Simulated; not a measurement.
# Run report: CH₇AlO, molecular dynamics (part 1 of 4)

The run: molecular dynamics of CH₇AlO. Method and program: RKS PBE-D4/def2-SVPD.

It belongs to a series of runs on one base structure; here: dynamics from the highest image of the converged band. Figures and captions count atoms from 1; the log counts them from 0 in places.

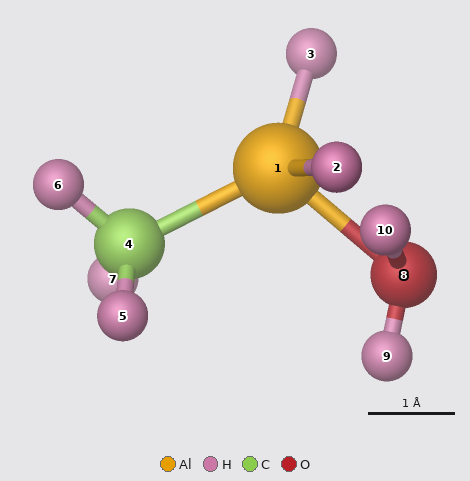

Fig. 1: The starting structure (ball-and-stick view, seen at a tilt; atoms are numbered from 1 in the order of the input). Sticks mark near contacts.

### Input file
```yaml
crystal:
  periodic: [false, false, false]
  atoms:
    - { symbol: Al, position_ang: [0.010469, -0.194328, -0.049585] }
    - { symbol: H, position_ang: [-0.164168, -0.213781, 1.7278] }
    - { symbol: H, position_ang: [1.376507, 0.519288, -0.448357] }
    - { symbol: C, position_ang: [-1.715357, 0.038794, -0.957932] }
    - { symbol: H, position_ang: [-2.553617, -0.448919, -0.419855] }
    - { symbol: H, position_ang: [-1.983662, 1.10787, -1.083325] }
    - { symbol: H, position_ang: [-1.682673, -0.398213, -1.978934] }
    - { symbol: O, position_ang: [0.314895, -2.018608, 0.520372] }
    - { symbol: H, position_ang: [-0.391298, -2.675222, 0.380591] }
    - { symbol: H, position_ang: [0.024504, -1.241981, 1.447527] }
basis:
  gaussian: { orbitals: def2-SVPD }
hamiltonian:
  xc: pbe
  dispersion: d4
md:
  timestep: 0.5
  n_steps: 200
  ensemble: nve
  temperature: 300.0
  initial_velocities: maxwell_boltzmann
  seed: 10944
```

Hardware: 4 threads of Arm Neoverse V1, 24 GiB of memory available, shared host.

Command:
```bash
dft run input.yaml --threads 4 --pin off --max-ram 5120MiB --backend cpu --events-out ev --progress --plain --runs-dir out
```

### The program's output
```
Engine: dft, aarch64-unknown-linux-gnu
Functional definition: PBE
  parameter kappa = 0.804
  parameter beta = 0.06672455060314922
  exchange = pbe_x(kappa = kappa, mu = beta*pi^2/3)
  correlation = pbe_c(beta = beta)
1031 factors; their error is unknown
mean field evaluation 1: about -9770.4476 eV, gradient 7.7e1 eV
mean field evaluation 2: about -9729.0242 eV, gradient 1.5e2 eV
mean field evaluation 4: about -9782.6696 eV, gradient 1.3e1 eV
mean field evaluation 8: about -9783.0105 eV, gradient 2.0e-1 eV
mean field evaluation 16: about -9783.0106 eV, gradient 5.5e-5 eV
mean field -9783.01061502 eV, -359.5190089394 hartree, gradient 5.5e-5 eV, S^2 0.000000; 0 other end points of the search recorded, 0 dependent functions left out
the calculation of the forces begins
reference -9783.01067085 eV, -359.5190109909 hartree; 17, 17 occupied and 106, 106 virtual orbitals, 1031 factors
md step     0: t =     0.00 fs  T =   300.0 K  F+E_penalty+E_count = -9783.14617564 eV  E_kin = 0.310224 eV  conserved = -9782.83595164 eV  (26 SCF iters)
these checks for a lower state are left out or cut short: starts, cluster_reference, orbital_swaps, neighbouring_geometries, increment
1031 factors; their error is unknown
mean field -9783.00249663 eV, -359.5187105940 hartree, gradient 1.3e-5 eV, S^2 0.000000; 0 other end points of the search recorded, 0 dependent functions left out
the calculation of the forces begins
reference -9783.00255265 eV, -359.5187126525 hartree; 17, 17 occupied and 106, 106 virtual orbitals, 1031 factors
md step     1: t =     0.50 fs  T =   292.2 K  F+E_penalty+E_count = -9783.13790597 eV  E_kin = 0.302124 eV  conserved = -9782.83578151 eV  (30 SCF iters, 3 dispersion substeps)
[... from here on the SCF iterations and repeated set-up lines of each step are left out, up to the last step ...]
md step     2: t =     1.00 fs  T =   270.9 K  F+E_penalty+E_count = -9783.11549610 eV  E_kin = 0.280130 eV  conserved = -9782.83536631 eV  (30 SCF iters, 3 dispersion substeps)
md step     3: t =     1.50 fs  T =   242.2 K  F+E_penalty+E_count = -9783.08527742 eV  E_kin = 0.250429 eV  conserved = -9782.83484882 eV  (30 SCF iters, 3 dispersion substeps)
md step     4: t =     2.00 fs  T =   213.4 K  F+E_penalty+E_count = -9783.05512966 eV  E_kin = 0.220692 eV  conserved = -9782.83443725 eV  (30 SCF iters, 3 dispersion substeps)
md step     5: t =     2.50 fs  T =   190.5 K  F+E_penalty+E_count = -9783.03132250 eV  E_kin = 0.197031 eV  conserved = -9782.83429159 eV  (30 SCF iters, 3 dispersion substeps)
md step     6: t =     3.00 fs  T =   175.7 K  F+E_penalty+E_count = -9783.01611402 eV  E_kin = 0.181690 eV  conserved = -9782.83442401 eV  (30 SCF iters, 3 dispersion substeps)
md step     7: t =     3.50 fs  T =   167.2 K  F+E_penalty+E_count = -9783.00754821 eV  E_kin = 0.172847 eV  conserved = -9782.83470118 eV  (31 SCF iters, 3 dispersion substeps)
md step     8: t =     4.00 fs  T =   161.0 K  F+E_penalty+E_count = -9783.00142243 eV  E_kin = 0.166480 eV  conserved = -9782.83494277 eV  (31 SCF iters, 3 dispersion substeps)
md step     9: t =     4.50 fs  T =   153.7 K  F+E_penalty+E_count = -9782.99399880 eV  E_kin = 0.158970 eV  conserved = -9782.83502848 eV  (31 SCF iters, 3 dispersion substeps)
md step    10: t =     5.00 fs  T =   144.0 K  F+E_penalty+E_count = -9782.98386879 eV  E_kin = 0.148927 eV  conserved = -9782.83494143 eV  (31 SCF iters, 3 dispersion substeps)
md step    11: t =     5.50 fs  T =   133.0 K  F+E_penalty+E_count = -9782.97227784 eV  E_kin = 0.137533 eV  conserved = -9782.83474446 eV  (30 SCF iters, 3 dispersion substeps)
md step    12: t =     6.00 fs  T =   123.5 K  F+E_penalty+E_count = -9782.96220473 eV  E_kin = 0.127673 eV  conserved = -9782.83453160 eV  (30 SCF iters, 3 dispersion substeps)
md step    13: t =     6.50 fs  T =   118.5 K  F+E_penalty+E_count = -9782.95691892 eV  E_kin = 0.122531 eV  conserved = -9782.83438749 eV  (30 SCF iters, 3 dispersion substeps)
md step    14: t =     7.00 fs  T =   120.2 K  F+E_penalty+E_count = -9782.95865622 eV  E_kin = 0.124293 eV  conserved = -9782.83436368 eV  (31 SCF iters, 3 dispersion substeps)
md step    15: t =     7.50 fs  T =   128.9 K  F+E_penalty+E_count = -9782.96778726 eV  E_kin = 0.133314 eV  conserved = -9782.83447342 eV  (31 SCF iters, 3 dispersion substeps)
md step    16: t =     8.00 fs  T =   143.0 K  F+E_penalty+E_count = -9782.98261138 eV  E_kin = 0.147921 eV  conserved = -9782.83469025 eV  (31 SCF iters, 3 dispersion substeps)
md step    17: t =     8.50 fs  T =   159.4 K  F+E_penalty+E_count = -9782.99978367 eV  E_kin = 0.164829 eV  conserved = -9782.83495513 eV  (28 SCF iters, 3 dispersion substeps)
md step    18: t =     9.00 fs  T =   174.1 K  F+E_penalty+E_count = -9783.01525752 eV  E_kin = 0.180065 eV  conserved = -9782.83519277 eV  (30 SCF iters, 3 dispersion substeps)
md step    19: t =     9.50 fs  T =   183.9 K  F+E_penalty+E_count = -9783.02546442 eV  E_kin = 0.190124 eV  conserved = -9782.83534032 eV  (30 SCF iters, 3 dispersion substeps)
md step    20: t =    10.00 fs  T =   186.5 K  F+E_penalty+E_count = -9783.02827410 eV  E_kin = 0.192895 eV  conserved = -9782.83537882 eV  (30 SCF iters, 3 dispersion substeps)
md step    21: t =    10.50 fs  T =   181.7 K  F+E_penalty+E_count = -9783.02327259 eV  E_kin = 0.187932 eV  conserved = -9782.83534088 eV  (30 SCF iters, 3 dispersion substeps)
md step    22: t =    11.00 fs  T =   170.2 K  F+E_penalty+E_count = -9783.01127348 eV  E_kin = 0.175999 eV  conserved = -9782.83527460 eV  (30 SCF iters, 3 dispersion substeps)
md step    23: t =    11.50 fs  T =   153.2 K  F+E_penalty+E_count = -9782.99360208 eV  E_kin = 0.158413 eV  conserved = -9782.83518897 eV  (32 SCF iters, 3 dispersion substeps)
md step    24: t =    12.00 fs  T =   132.4 K  F+E_penalty+E_count = -9782.97193142 eV  E_kin = 0.136889 eV  conserved = -9782.83504238 eV  (31 SCF iters, 3 dispersion substeps)
md step    25: t =    12.50 fs  T =   110.3 K  F+E_penalty+E_count = -9782.94883248 eV  E_kin = 0.114034 eV  conserved = -9782.83479800 eV  (31 SCF iters, 3 dispersion substeps)
md step    26: t =    13.00 fs  T =    90.7 K  F+E_penalty+E_count = -9782.92825779 eV  E_kin = 0.093769 eV  conserved = -9782.83448883 eV  (31 SCF iters, 3 dispersion substeps)
md step    27: t =    13.50 fs  T =    78.1 K  F+E_penalty+E_count = -9782.91502003 eV  E_kin = 0.080797 eV  conserved = -9782.83422266 eV  (31 SCF iters, 3 dispersion substeps)
md step    28: t =    14.00 fs  T =    76.5 K  F+E_penalty+E_count = -9782.91320173 eV  E_kin = 0.079087 eV  conserved = -9782.83411474 eV  (31 SCF iters, 3 dispersion substeps)
md step    29: t =    14.50 fs  T =    87.3 K  F+E_penalty+E_count = -9782.92444484 eV  E_kin = 0.090231 eV  conserved = -9782.83421377 eV  (30 SCF iters, 3 dispersion substeps)
md step    30: t =    15.00 fs  T =   109.0 K  F+E_penalty+E_count = -9782.94719973 eV  E_kin = 0.112720 eV  conserved = -9782.83447975 eV  (32 SCF iters, 3 dispersion substeps)
md step    31: t =    15.50 fs  T =   137.8 K  F+E_penalty+E_count = -9782.97727868 eV  E_kin = 0.142458 eV  conserved = -9782.83482045 eV  (31 SCF iters, 3 dispersion substeps)
md step    32: t =    16.00 fs  T =   168.3 K  F+E_penalty+E_count = -9783.00922720 eV  E_kin = 0.174083 eV  conserved = -9782.83514400 eV  (31 SCF iters, 3 dispersion substeps)
md step    33: t =    16.50 fs  T =   195.7 K  F+E_penalty+E_count = -9783.03776422 eV  E_kin = 0.202380 eV  conserved = -9782.83538417 eV  (30 SCF iters, 3 dispersion substeps)
md step    34: t =    17.00 fs  T =   216.0 K  F+E_penalty+E_count = -9783.05885716 eV  E_kin = 0.223353 eV  conserved = -9782.83550371 eV  (30 SCF iters, 3 dispersion substeps)
md step    35: t =    17.50 fs  T =   227.2 K  F+E_penalty+E_count = -9783.07038966 eV  E_kin = 0.234909 eV  conserved = -9782.83548029 eV  (30 SCF iters, 3 dispersion substeps)
md step    36: t =    18.00 fs  T =   229.4 K  F+E_penalty+E_count = -9783.07256592 eV  E_kin = 0.237261 eV  conserved = -9782.83530499 eV  (28 SCF iters, 3 dispersion substeps)
md step    37: t =    18.50 fs  T =   225.4 K  F+E_penalty+E_count = -9783.06803511 eV  E_kin = 0.233033 eV  conserved = -9782.83500255 eV  (30 SCF iters, 3 dispersion substeps)
md step    38: t =    19.00 fs  T =   219.3 K  F+E_penalty+E_count = -9783.06145624 eV  E_kin = 0.226805 eV  conserved = -9782.83465076 eV  (30 SCF iters, 3 dispersion substeps)
md step    39: t =    19.50 fs  T =   216.5 K  F+E_penalty+E_count = -9783.05823696 eV  E_kin = 0.223865 eV  conserved = -9782.83437149 eV  (30 SCF iters, 3 dispersion substeps)
md step    40: t =    20.00 fs  T =   220.8 K  F+E_penalty+E_count = -9783.06264583 eV  E_kin = 0.228373 eV  conserved = -9782.83427261 eV  (30 SCF iters, 3 dispersion substeps)
md step    41: t =    20.50 fs  T =   233.8 K  F+E_penalty+E_count = -9783.07617695 eV  E_kin = 0.241798 eV  conserved = -9782.83437944 eV  (30 SCF iters, 3 dispersion substeps)
md step    42: t =    21.00 fs  T =   253.9 K  F+E_penalty+E_count = -9783.09717746 eV  E_kin = 0.262561 eV  conserved = -9782.83461648 eV  (30 SCF iters, 3 dispersion substeps)
md step    43: t =    21.50 fs  T =   277.7 K  F+E_penalty+E_count = -9783.12199626 eV  E_kin = 0.287138 eV  conserved = -9782.83485855 eV  (30 SCF iters, 3 dispersion substeps)
md step    44: t =    22.00 fs  T =   301.6 K  F+E_penalty+E_count = -9783.14691123 eV  E_kin = 0.311910 eV  conserved = -9782.83500100 eV  (30 SCF iters, 3 dispersion substeps)
md step    45: t =    22.50 fs  T =   323.8 K  F+E_penalty+E_count = -9783.16978048 eV  E_kin = 0.334784 eV  conserved = -9782.83499660 eV  (30 SCF iters, 3 dispersion substeps)
md step    46: t =    23.00 fs  T =   344.2 K  F+E_penalty+E_count = -9783.19081562 eV  E_kin = 0.355961 eV  conserved = -9782.83485459 eV  (30 SCF iters, 3 dispersion substeps)
md step    47: t =    23.50 fs  T =   365.4 K  F+E_penalty+E_count = -9783.21243538 eV  E_kin = 0.377806 eV  conserved = -9782.83462918 eV  (30 SCF iters, 3 dispersion substeps)
md step    48: t =    24.00 fs  T =   390.6 K  F+E_penalty+E_count = -9783.23837184 eV  E_kin = 0.403962 eV  conserved = -9782.83441023 eV  (30 SCF iters, 3 dispersion substeps)
md step    49: t =    24.50 fs  T =   423.5 K  F+E_penalty+E_count = -9783.27222020 eV  E_kin = 0.437916 eV  conserved = -9782.83430370 eV  (30 SCF iters, 3 dispersion substeps)
md step    50: t =    25.00 fs  T =   465.5 K  F+E_penalty+E_count = -9783.31577591 eV  E_kin = 0.481385 eV  conserved = -9782.83439137 eV  (30 SCF iters, 3 dispersion substeps)
md step    51: t =    25.50 fs  T =   515.5 K  F+E_penalty+E_count = -9783.36779200 eV  E_kin = 0.533109 eV  conserved = -9782.83468291 eV  (30 SCF iters, 3 dispersion substeps)
md step    52: t =    26.00 fs  T =   569.4 K  F+E_penalty+E_count = -9783.42385701 eV  E_kin = 0.588759 eV  conserved = -9782.83509784 eV  (30 SCF iters, 3 dispersion substeps)
md step    53: t =    26.50 fs  T =   621.0 K  F+E_penalty+E_count = -9783.47764310 eV  E_kin = 0.642146 eV  conserved = -9782.83549692 eV  (30 SCF iters, 3 dispersion substeps)
md step    54: t =    27.00 fs  T =   664.6 K  F+E_penalty+E_count = -9783.52304018 eV  E_kin = 0.687293 eV  conserved = -9782.83574735 eV  (30 SCF iters, 3 dispersion substeps)
md step    55: t =    27.50 fs  T =   696.7 K  F+E_penalty+E_count = -9783.55619940 eV  E_kin = 0.720417 eV  conserved = -9782.83578252 eV  (28 SCF iters, 3 dispersion substeps)
md step    56: t =    28.00 fs  T =   716.5 K  F+E_penalty+E_count = -9783.57656339 eV  E_kin = 0.740933 eV  conserved = -9782.83563016 eV  (30 SCF iters, 3 dispersion substeps)
md step    57: t =    28.50 fs  T =   726.3 K  F+E_penalty+E_count = -9783.58646693 eV  E_kin = 0.751079 eV  conserved = -9782.83538752 eV  (30 SCF iters, 3 dispersion substeps)
md step    58: t =    29.00 fs  T =   729.7 K  F+E_penalty+E_count = -9783.58968194 eV  E_kin = 0.754528 eV  conserved = -9782.83515404 eV  (30 SCF iters, 3 dispersion substeps)
md step    59: t =    29.50 fs  T =   730.1 K  F+E_penalty+E_count = -9783.58991299 eV  E_kin = 0.754943 eV  conserved = -9782.83496964 eV  (30 SCF iters, 3 dispersion substeps)
md step    60: t =    30.00 fs  T =   730.4 K  F+E_penalty+E_count = -9783.59014256 eV  E_kin = 0.755328 eV  conserved = -9782.83481449 eV  (30 SCF iters, 3 dispersion substeps)
md step    61: t =    30.50 fs  T =   733.2 K  F+E_penalty+E_count = -9783.59284246 eV  E_kin = 0.758175 eV  conserved = -9782.83466783 eV  (30 SCF iters, 3 dispersion substeps)
md step    62: t =    31.00 fs  T =   740.5 K  F+E_penalty+E_count = -9783.60026579 eV  E_kin = 0.765716 eV  conserved = -9782.83454991 eV  (31 SCF iters, 3 dispersion substeps)
md step    63: t =    31.50 fs  T =   753.9 K  F+E_penalty+E_count = -9783.61416160 eV  E_kin = 0.779643 eV  conserved = -9782.83451819 eV  (31 SCF iters, 3 dispersion substeps)
md step    64: t =    32.00 fs  T =   774.0 K  F+E_penalty+E_count = -9783.63496082 eV  E_kin = 0.800340 eV  conserved = -9782.83462067 eV  (31 SCF iters, 3 dispersion substeps)
md step    65: t =    32.50 fs  T =   799.0 K  F+E_penalty+E_count = -9783.66107777 eV  E_kin = 0.826224 eV  conserved = -9782.83485399 eV  (30 SCF iters, 3 dispersion substeps)
md step    66: t =    33.00 fs  T =   825.7 K  F+E_penalty+E_count = -9783.68896924 eV  E_kin = 0.853818 eV  conserved = -9782.83515075 eV  (30 SCF iters, 3 dispersion substeps)
md step    67: t =    33.50 fs  T =   849.8 K  F+E_penalty+E_count = -9783.71414829 eV  E_kin = 0.878741 eV  conserved = -9782.83540716 eV  (30 SCF iters, 3 dispersion substeps)
md step    68: t =    34.00 fs  T =   867.6 K  F+E_penalty+E_count = -9783.73274462 eV  E_kin = 0.897211 eV  conserved = -9782.83553402 eV  (30 SCF iters, 3 dispersion substeps)
md step    69: t =    34.50 fs  T =   877.4 K  F+E_penalty+E_count = -9783.74281718 eV  E_kin = 0.907308 eV  conserved = -9782.83550880 eV  (31 SCF iters, 3 dispersion substeps)
md step    70: t =    35.00 fs  T =   879.3 K  F+E_penalty+E_count = -9783.74468933 eV  E_kin = 0.909307 eV  conserved = -9782.83538221 eV  (30 SCF iters, 3 dispersion substeps)
md step    71: t =    35.50 fs  T =   875.2 K  F+E_penalty+E_count = -9783.74021474 eV  E_kin = 0.904981 eV  conserved = -9782.83523414 eV  (30 SCF iters, 3 dispersion substeps)
md step    72: t =    36.00 fs  T =   867.0 K  F+E_penalty+E_count = -9783.73161405 eV  E_kin = 0.896499 eV  conserved = -9782.83511500 eV  (30 SCF iters, 3 dispersion substeps)
md step    73: t =    36.50 fs  T =   856.5 K  F+E_penalty+E_count = -9783.72069761 eV  E_kin = 0.885663 eV  conserved = -9782.83503426 eV  (30 SCF iters, 3 dispersion substeps)
md step    74: t =    37.00 fs  T =   844.9 K  F+E_penalty+E_count = -9783.70867412 eV  E_kin = 0.873684 eV  conserved = -9782.83499013 eV  (28 SCF iters, 3 dispersion substeps)
md step    75: t =    37.50 fs  T =   832.8 K  F+E_penalty+E_count = -9783.69614006 eV  E_kin = 0.861149 eV  conserved = -9782.83499067 eV  (30 SCF iters, 3 dispersion substeps)
md step    76: t =    38.00 fs  T =   820.0 K  F+E_penalty+E_count = -9783.68297517 eV  E_kin = 0.847943 eV  conserved = -9782.83503225 eV  (30 SCF iters, 3 dispersion substeps)
md step    77: t =    38.50 fs  T =   805.9 K  F+E_penalty+E_count = -9783.66843853 eV  E_kin = 0.833364 eV  conserved = -9782.83507435 eV  (30 SCF iters, 3 dispersion substeps)
md step    78: t =    39.00 fs  T =   789.8 K  F+E_penalty+E_count = -9783.65179791 eV  E_kin = 0.816739 eV  conserved = -9782.83505894 eV  (30 SCF iters, 3 dispersion substeps)
md step    79: t =    39.50 fs  T =   771.9 K  F+E_penalty+E_count = -9783.63321193 eV  E_kin = 0.798255 eV  conserved = -9782.83495676 eV  (30 SCF iters, 3 dispersion substeps)
md step    80: t =    40.00 fs  T =   753.7 K  F+E_penalty+E_count = -9783.61419835 eV  E_kin = 0.779412 eV  conserved = -9782.83478648 eV  (30 SCF iters, 3 dispersion substeps)
md step    81: t =    40.50 fs  T =   737.6 K  F+E_penalty+E_count = -9783.59737608 eV  E_kin = 0.762781 eV  conserved = -9782.83459491 eV  (30 SCF iters, 3 dispersion substeps)
md step    82: t =    41.00 fs  T =   726.6 K  F+E_penalty+E_count = -9783.58575325 eV  E_kin = 0.751326 eV  conserved = -9782.83442733 eV  (30 SCF iters, 3 dispersion substeps)
md step    83: t =    41.50 fs  T =   723.0 K  F+E_penalty+E_count = -9783.58199598 eV  E_kin = 0.747677 eV  conserved = -9782.83431940 eV  (30 SCF iters, 3 dispersion substeps)
md step    84: t =    42.00 fs  T =   728.7 K  F+E_penalty+E_count = -9783.58781225 eV  E_kin = 0.753501 eV  conserved = -9782.83431079 eV  (30 SCF iters, 3 dispersion substeps)
md step    85: t =    42.50 fs  T =   743.5 K  F+E_penalty+E_count = -9783.60329328 eV  E_kin = 0.768845 eV  conserved = -9782.83444868 eV  (30 SCF iters, 3 dispersion substeps)
md step    86: t =    43.00 fs  T =   765.4 K  F+E_penalty+E_count = -9783.62620267 eV  E_kin = 0.791446 eV  conserved = -9782.83475656 eV  (30 SCF iters, 3 dispersion substeps)
md step    87: t =    43.50 fs  T =   789.6 K  F+E_penalty+E_count = -9783.65171246 eV  E_kin = 0.816534 eV  conserved = -9782.83517823 eV  (30 SCF iters, 3 dispersion substeps)
md step    88: t =    44.00 fs  T =   810.2 K  F+E_penalty+E_count = -9783.67336214 eV  E_kin = 0.837799 eV  conserved = -9782.83556276 eV  (30 SCF iters, 3 dispersion substeps)
md step    89: t =    44.50 fs  T =   821.7 K  F+E_penalty+E_count = -9783.68540579 eV  E_kin = 0.849676 eV  conserved = -9782.83572939 eV  (30 SCF iters, 3 dispersion substeps)
md step    90: t =    45.00 fs  T =   821.9 K  F+E_penalty+E_count = -9783.68552045 eV  E_kin = 0.849933 eV  conserved = -9782.83558742 eV  (30 SCF iters, 3 dispersion substeps)
md step    91: t =    45.50 fs  T =   813.2 K  F+E_penalty+E_count = -9783.67611618 eV  E_kin = 0.840902 eV  conserved = -9782.83521379 eV  (30 SCF iters, 3 dispersion substeps)
md step    92: t =    46.00 fs  T =   801.0 K  F+E_penalty+E_count = -9783.66310424 eV  E_kin = 0.828283 eV  conserved = -9782.83482167 eV  (29 SCF iters, 3 dispersion substeps)
md step    93: t =    46.50 fs  T =   791.1 K  F+E_penalty+E_count = -9783.65265151 eV  E_kin = 0.818029 eV  conserved = -9782.83462228 eV  (27 SCF iters, 3 dispersion substeps)
md step    94: t =    47.00 fs  T =   786.5 K  F+E_penalty+E_count = -9783.64799043 eV  E_kin = 0.813306 eV  conserved = -9782.83468419 eV  (29 SCF iters, 3 dispersion substeps)
md step    95: t =    47.50 fs  T =   786.6 K  F+E_penalty+E_count = -9783.64835016 eV  E_kin = 0.813443 eV  conserved = -9782.83490707 eV  (29 SCF iters, 3 dispersion substeps)
md step    96: t =    48.00 fs  T =   788.4 K  F+E_penalty+E_count = -9783.65042104 eV  E_kin = 0.815305 eV  conserved = -9782.83511624 eV  (29 SCF iters, 3 dispersion substeps)
md step    97: t =    48.50 fs  T =   788.9 K  F+E_penalty+E_count = -9783.65100141 eV  E_kin = 0.815824 eV  conserved = -9782.83517771 eV  (29 SCF iters, 3 dispersion substeps)
md step    98: t =    49.00 fs  T =   787.2 K  F+E_penalty+E_count = -9783.64908242 eV  E_kin = 0.814023 eV  conserved = -9782.83505930 eV  (29 SCF iters, 3 dispersion substeps)
md step    99: t =    49.50 fs  T =   784.8 K  F+E_penalty+E_count = -9783.64641394 eV  E_kin = 0.811589 eV  conserved = -9782.83482449 eV  (29 SCF iters, 3 dispersion substeps)
```

Timing: the PBE-D4/def2-SVPD dynamics run behind this (10 atoms in its input) took 3.4 min (wall time) on 4 threads of Arm Neoverse V1. The machine was shared, and the program was a development build.
